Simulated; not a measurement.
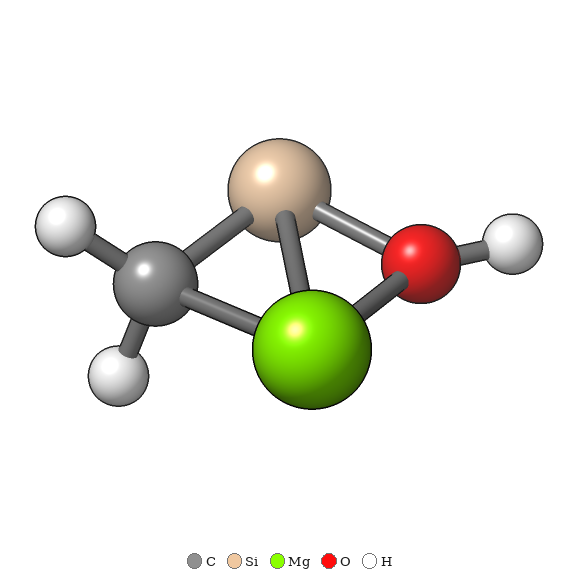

Charge +1, singlet. Computed geometry: PBE0-D4/def2-TZVP optimisation. No frequency run is at hand to confirm it as a minimum. Level of theory: RKS PBE0-D4/def2-TZVPP.

Computed properties:

The species is CH₃MgOSi⁺.
- HOMO energy (Kohn–Sham orbital): −10.89 eV
- LUMO energy (Kohn–Sham orbital): −7.27 eV
- HOMO–LUMO gap: 3.62 eV
- dispersion correction: −11.2 kJ/mol

Cost: the PBE0-D4/def2-TZVPP run behind this (7 atoms in its input) needed 3.4 s of wall time on 2 threads of Arm Neoverse V1. The host was shared, and the program was a development build.
